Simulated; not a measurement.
# SbAs: crystal structure

SbAs (space group P6₃/mmc, No. 194); a = 4.837 Å and c = 5.858 Å. The picture shows the structure after relaxing cell and atoms with PBEsol.

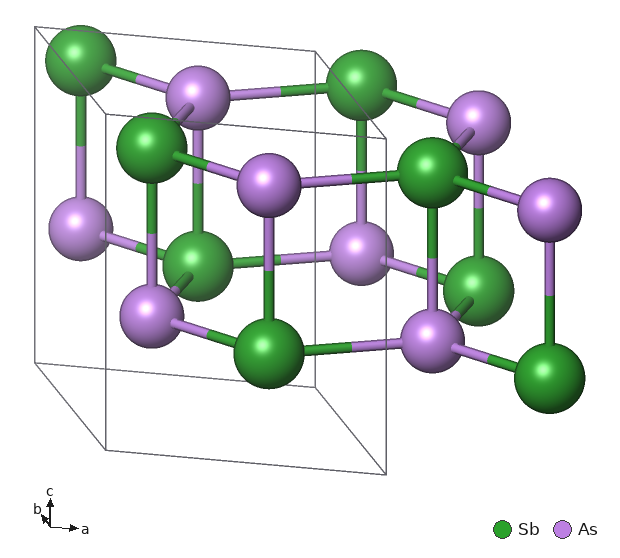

The frame is the conventional cell.

Each Sb has five As neighbours, three at 2.79 Å and two at 2.93 Å, at the corners of a trigonal bipyramid. Around each As lie five Sb, at the corners of a trigonal bipyramid, three at 2.79 Å and two at 2.93 Å. Taken together, the bonds run through the whole crystal in three dimensions.

With 2 formula units in a cell of 118.7 Å³ the density is 5.50 g/cm³. The structure was constructed for the calculation and doesn't come from an experiment.

Run time: 31 s on 2 threads of Arm Neoverse V2, shared host (cell relaxation, PBEsol, SbAs, 4 atoms, k-mesh 12×12×8, cutoff 420 eV).
